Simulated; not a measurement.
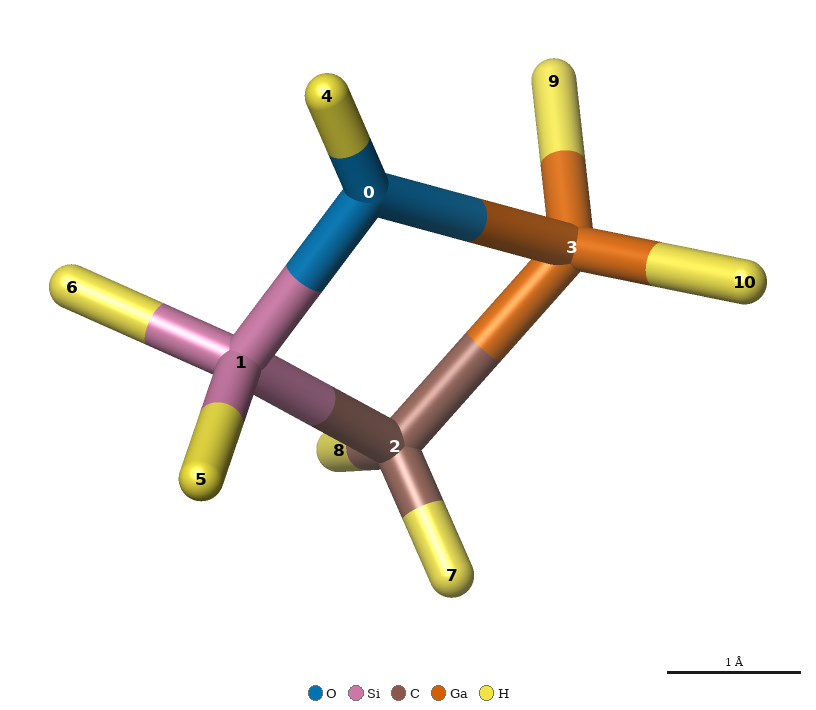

The picture shows the input geometry. Atoms are numbered from 0, in the order of the input.

Input:

```yaml
crystal:
  periodic: [false, false, false]
  atoms:
    - {symbol: O, position_ang: [-0.888356, 0.844765, -0.713824]}
    - {symbol: Si, position_ang: [-0.412363, 0.763717, 0.914971]}
    - {symbol: C, position_ang: [0.840008, -0.557629, 0.715320]}
    - {symbol: Ga, position_ang: [0.423346, -0.898488, -1.235720]}
    - {symbol: H, position_ang: [-1.680120, 1.283882, -1.026671]}
    - {symbol: H, position_ang: [0.066257, 2.110584, 1.324811]}
    - {symbol: H, position_ang: [-1.610740, 0.418423, 1.726493]}
    - {symbol: H, position_ang: [1.865070, -0.218378, 0.866369]}
    - {symbol: H, position_ang: [0.648127, -1.433505, 1.335876]}
    - {symbol: H, position_ang: [-0.626721, -2.017454, -1.578602]}
    - {symbol: H, position_ang: [1.375502, -0.295927, -2.329022]}
basis:
  gaussian: {orbitals: def2-SVP}
hamiltonian: {xc: {name: BLYP}}
md: {timestep: 1 fs, n_steps: 30, ensemble: nvt_nose_hoover, temperature: 700, initial_velocities: maxwell_boltzmann, seed: 740}
```

It was started with:

```sh
dft run in.yaml --threads 2 --pin off --events-out ev --progress --plain --max-ram 22528MiB --backend cpu
```

Result (its end):

```
mean field -63442.70752377 eV, -2331.4764984867 hartree, gradient 8.8e-6 eV, S^2 0.000000; 1 other end points of the search recorded, 0 dependent functions left out
the calculation of the forces begins
reference -63442.70790109 eV, -2331.4765123533 hartree; 33, 33 occupied and 80, 80 virtual orbitals, 1258 factors
md step    30: t =    30.00 fs  T =   180.1 K  F+E_penalty+E_count = -63442.70752377 eV  E_kin = 0.209517 eV  conserved = -63442.51494262 eV  (29 SCF iters)
Total energy: -63442.70790109 eV, -2331.4765123533 hartree
Atom 0 at    -0.961865     0.923403    -0.747756 Å, force     0.049470    -0.326446     0.551686 eV/Å
Atom 1 at    -0.424811     0.811813     0.929519 Å, force     1.538425    -1.469459     0.345481 eV/Å
Atom 2 at     0.874795    -0.631886     0.770861 Å, force     0.073367     1.882849    -1.316074 eV/Å
Atom 3 at     0.427352    -0.917214    -1.247282 Å, force     2.280941     1.166166    -0.483714 eV/Å
Atom 4 at    -1.895338     1.013385    -1.038874 Å, force     0.238507     0.083663     0.271140 eV/Å
Atom 5 at     0.187044     2.024521     1.496994 Å, force     0.072979     0.729368    -0.400144 eV/Å
Atom 6 at    -1.411560     0.441937     1.952082 Å, force    -0.959373    -0.138573    -0.073394 eV/Å
Atom 7 at     1.959105    -0.343332     0.899632 Å, force    -0.652475     0.262859    -0.318763 eV/Å
Atom 8 at     0.775099    -1.499365     1.390383 Å, force    -0.745657    -1.013094     0.727029 eV/Å
Atom 9 at    -0.373298    -2.107523    -1.787892 Å, force    -0.648015    -0.431928    -0.241130 eV/Å
Atom 10 at     1.618301    -0.090139    -2.321902 Å, force    -1.248169    -0.745406     0.937883 eV/Å
Dipole moment:    -0.568460     0.199340     0.268164 e Å
```

The calculation finished and met its thresholds.

Time and hardware: the run behind this (11 atoms in its input) took 62 s of wall time on 2 threads of AMD EPYC 7R13. The host was shared, so the time is rough. The program was a development build.
